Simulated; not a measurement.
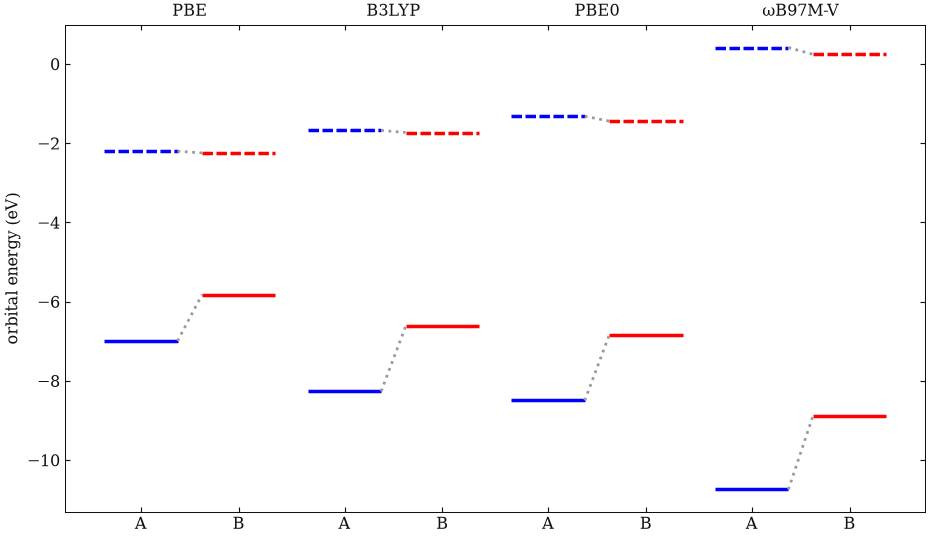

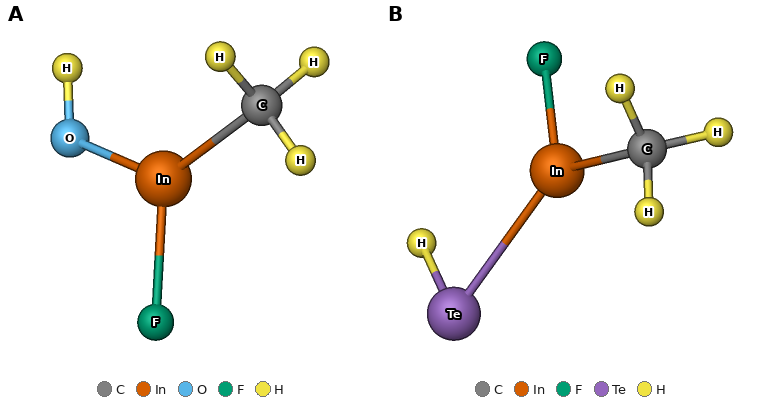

One change: A, CH₄FInO (SMILES [CH3][In]([OH])[F]), becomes B, CH₄FInTe (SMILES [CH3][In]([F])[TeH]). OH on In is replaced by TeH. HOMO (solid) and LUMO (dashed) computed in def2-TZVPP at PBE0-D4/def2-TZVP geometries, both minima by their frequencies, gas phase. Empty levels above zero depend strongly on the basis.

What does the change do to HOMO and LUMO?

PBE: the HOMO rises by 1.17 eV, the LUMO falls by 0.04 eV, and the separation goes from 4.79 to 3.58 eV. B3LYP: the HOMO rises by 1.64 eV, the LUMO falls by 0.05 eV, and the separation goes from 6.59 to 4.90 eV. PBE0: the HOMO rises by 1.65 eV, the LUMO falls by 0.12 eV, and the separation goes from 7.18 to 5.40 eV. ωB97M-V: the HOMO rises by 1.85 eV, the LUMO falls by 0.17 eV, and the separation goes from 11.16 to 9.14 eV.

Do the functionals agree on the effect?

They agree on the direction for both levels; the HOMO shift lies between 1.17 and 1.85 eV and the LUMO shift between −0.17 and −0.04 eV, while the separations themselves differ by up to 6.4 eV between functionals.

Known limits of this run: core potentials past krypton; spin-orbit coupling is left out, and with In and Te it can shift these values.
